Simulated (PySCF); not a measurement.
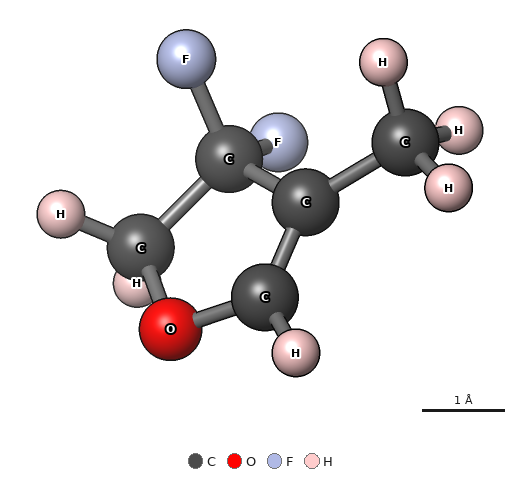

*The input geometry (ball-and-stick view, seen at a tilt).*

**C5H6F2O: NMR shielding calculation**

The run: NMR shielding calculation of C5H6F2O. Method and program: GIAO KT3/cc-pVDZ NMR shielding, non-relativistic, gas phase (PySCF 2.14.0).

Some settings of this run were made unusual or wrong on purpose. The geometry comes from this level: GFN2-xTB.

## Input file
```
{"job": {"kind": "nmr", "xc": "KT3", "basis": "cc-pVDZ", "pop": false, "scf": {"conv": 0.001, "max_cycle": 86}}, "charge": 0, "multiplicity": 1}
C     -1.934162    -0.075069     0.369007
C     -0.520888     0.220052     0.019113
C      0.048205     1.331755    -0.443136
O      1.385928     1.264588    -0.661638
C      1.819581    -0.040508    -0.313615
C      0.572360    -0.803913     0.155620
F      0.714192    -1.277213     1.430742
F      0.354246    -1.931456    -0.586726
H     -2.302573    -0.903545    -0.235359
H     -2.554274     0.799344     0.197480
H     -2.004520    -0.368156     1.416119
H     -0.400869     2.281013    -0.669720
H      2.558866     0.024269     0.488783
H      2.263233    -0.521632    -1.188837
```

The first line tells a small driver script what to run in PySCF; the rest is the geometry in Å.

Machine: 1 CPU thread, shared host.

Run as:
```bash
OMP_NUM_THREADS=1 python <driver script> task.json out
```

## Log
```
final grid: 122688 points
cycle   1  E = -475.3578860746  dE =  1.217e+00  |g| = 1.027e+00  |ddm| = 7.329e+00
cycle   2  E = -474.9215169322  dE =  4.364e-01  |g| = 1.881e+00  |ddm| = 3.859e+00
cycle   3  E = -475.5286528310  dE = -6.071e-01  |g| = 2.777e-01  |ddm| = 2.506e+00
cycle   4  E = -475.5442133408  dE = -1.556e-02  |g| = 1.316e-01  |ddm| = 5.803e-01
cycle   5  E = -475.5481227527  dE = -3.909e-03  |g| = 4.585e-02  |ddm| = 2.427e-01
cycle   6  E = -475.5486757343  dE = -5.530e-04  |g| = 7.695e-03  |ddm| = 8.444e-02
converged SCF energy = -475.5486757343

GIAO shielding tensors (ppm)
atom      isotropic    diamagn.    paramagn.     s11        s22        s33       span
  0 C      186.943     248.022     -61.079    176.983    187.262    196.583     19.600
  1 C       92.638     256.947    -164.310     20.717    108.088    149.108    128.390
  2 C       58.902     256.273    -197.371    -10.977     81.960    105.722    116.699
  3 O      209.249     394.488    -185.240    136.967    224.987    265.792    128.825
  4 C      121.890     251.779    -129.890     99.660    111.952    154.059     54.399
  5 C       61.945     247.242    -185.297     55.658     62.947     67.229     11.572
  6 F      281.390     474.908    -193.518    181.120    319.927    343.124    162.003
  7 F      281.424     474.893    -193.470    181.486    319.653    343.132    161.646
  8 H       29.922      30.128      -0.206     25.243     28.522     36.001     10.758
  9 H       30.247      29.734       0.512     26.243     28.864     35.632      9.388
 10 H       29.920      30.143      -0.223     25.237     28.530     35.994     10.757
 11 H       25.624      32.704      -7.080     23.603     25.765     27.503      3.900
 12 H       27.508      30.053      -2.545     24.156     27.530     30.838      6.683
 13 H       27.508      30.038      -2.530     24.169     27.523     30.831      6.662
```

## Outcome

- outcome: converged
- total energy: −475.548676 hartree
- HOMO: −5.46 eV
- LUMO: −0.57 eV
- dipole moment: 1.38 D
- isotropic shielding, C: 58.9 to 186.9 ppm
- isotropic shielding, O: 209.2 ppm
- isotropic shielding, F: 281.4 ppm
- isotropic shielding, H: 25.6 to 30.2 ppm
- wall time: 18 s
- peak memory: 0.66 GiB

Some settings of this run were drawn to be unusual or wrong. It converged; results that depend on the unusual settings are not reference values.

Hardware used: one thread of Arm Neoverse V2. The machine was shared with other jobs.
